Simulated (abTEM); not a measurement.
# High-resolution microscope picture of NbB₂ along [210]

NbB₂ in the hexagonal space group P6/mmm; a = 3.100 Å and c = 3.339 Å. Simulated picture (abTEM, multislice) for a parallel beam of 200 keV electrons through 22 Å of crystal, with a spherical aberration of 2.0 µm and a 35 mrad aperture. Underfocus counts as positive. On the right, the intensity at the marked columns in five pictures at separate settings of the focus.

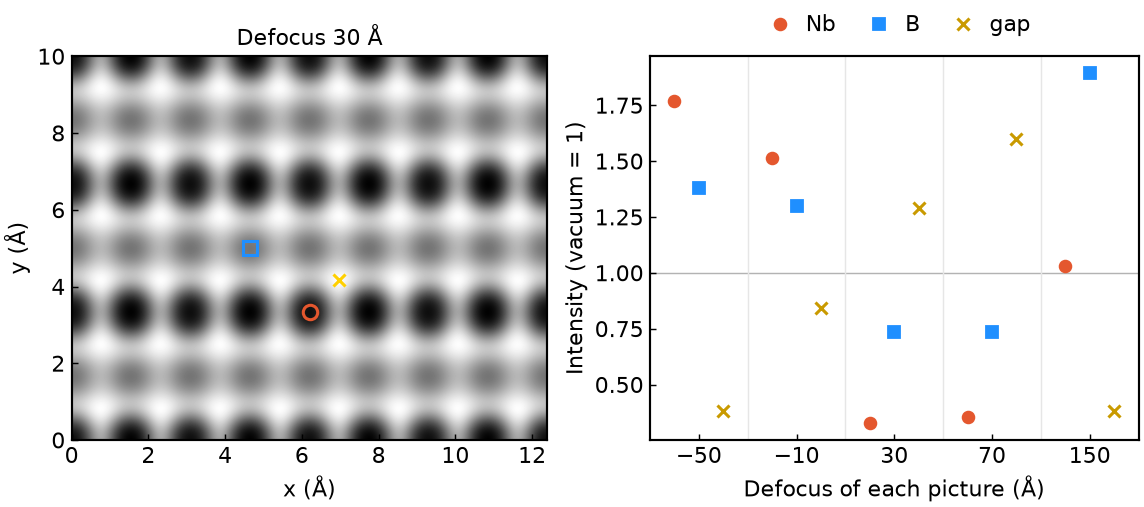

The Nb column is dark at a defocus of 30 Å (0.33 of the vacuum level) and bright at −50 Å (1.77). Whether atoms look dark or bright is a matter of focus, which is why such pictures are read beside a simulation. In the picture shown, the darkest of these places is the Nb column (0.33) and the brightest the gap (1.29).

Measured cost: 7.2 s on 1 thread of Arm Neoverse N1, shared host (abTEM, HRTEM image, NbB2).
